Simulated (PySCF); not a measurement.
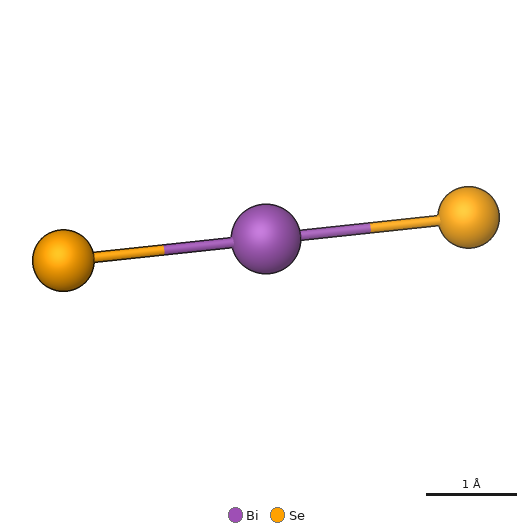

A ball-and-stick model of a molecule.

State: charge +1, singlet. Computed geometry: PBE0/def2-TZVP with core potentials optimisation.

**What is the molecular formula?**

BiSe2(+), 3 atoms: 1 bismuth and 2 selenium.

**Give the symmetry (Schoenflies symbol).**

D∞h.

**How many bonds of each kind are drawn?**

2 Bi–Se.

**What is its SMILES?**

[Se]=[Bi+]=[Se]

Timing: the run behind this (3 atoms in its input) took 22 s (wall time) on 4 threads (processor not recorded).
